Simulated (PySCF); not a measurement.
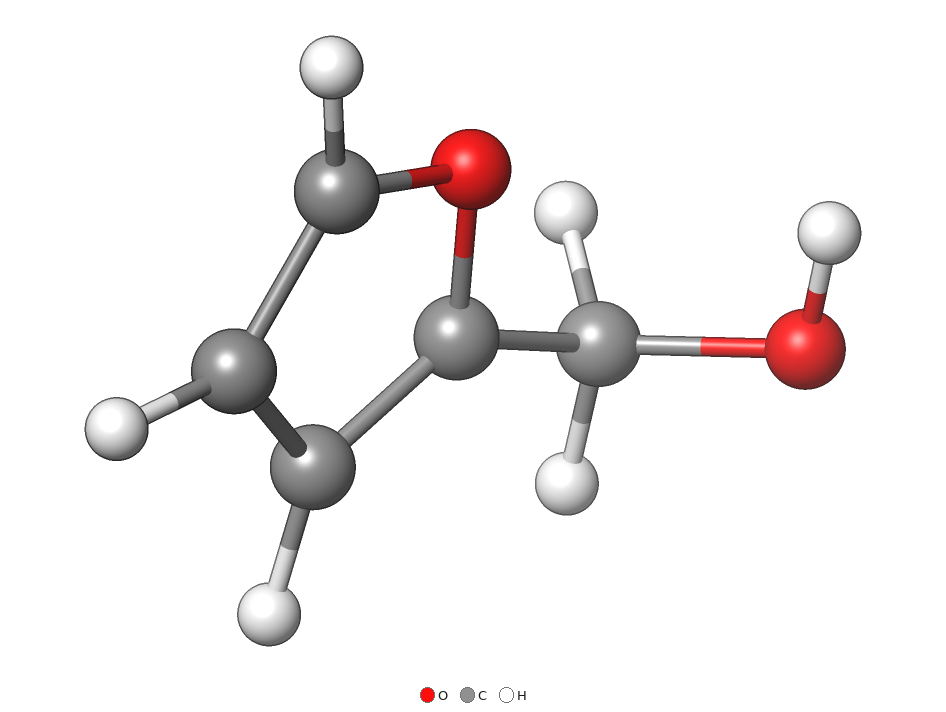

Simulated data, not a measurement (program: PySCF).

Ball-and-stick drawing of a structure.

### Which formula does it have?

C₅H₆O₂, 13 atoms: 5 carbon, 6 hydrogen and 2 oxygen.

### How many bonds of each kind are drawn?

5 C–H, 4 C–C, 3 C–O, 1 O–H.

### Write the SMILES.

OCc1ccco1

Time and hardware: the PBE0-D3(BJ)/def2-SVP geometry optimisation behind this (13 atoms in its input) took 35 s of wall time on one thread (processor not recorded).
